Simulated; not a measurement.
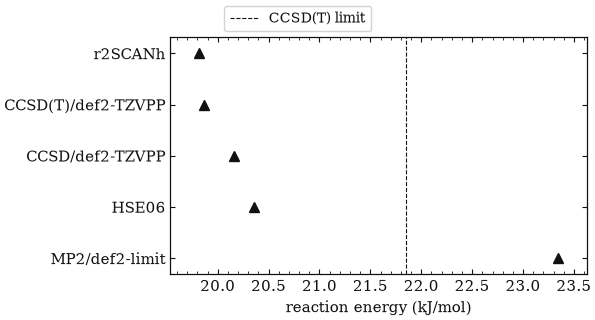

Electronic reaction energy of InHOBrCl ([OH][In]([Cl])[Br]) + HCl (Cl) → InHOCl₂ ([OH][In]([Cl])[Cl]) + HBr (Br) (SMILES in brackets) at several levels (functionals in def2-TZVPP unless a basis is named), isolated molecules at PBE0-D4 triple-zeta geometries, minima by their frequencies, no zero-point or thermal terms. The line is frozen-core CCSD(T) at the basis limit (MP2 extrapolated from triple and quadruple zeta, plus CCSD(T) less MP2 in a smaller set). The distance of CCSD(T)/def2-TZVPP and CCSD/def2-TZVPP to the limit includes basis error. Core potentials past Kr.

Question: What range do the values span, the line included?

Answer: From 19.8 kJ/mol (r2SCANh) to 23.3 kJ/mol (MP2/def2-limit).

Question: Give the values.

Answer:
| level | kJ/mol | less CCSD(T) limit |
| --- | --- | --- |
| r2SCANh | 19.8 | −2.0 |
| CCSD(T)/def2-TZVPP | 19.9 | −2.0 |
| CCSD/def2-TZVPP | 20.2 | −1.7 |
| HSE06 | 20.4 | −1.5 |
| MP2/def2-limit | 23.3 | 1.5 |
| CCSD(T) limit | 21.8 | 0.0 |

Caveats: no scalar relativity up to krypton; outer-core shells are correlated without core-valence functions, which makes the correlated values less sure; spin-orbit coupling is left out, and with In it can shift these values.
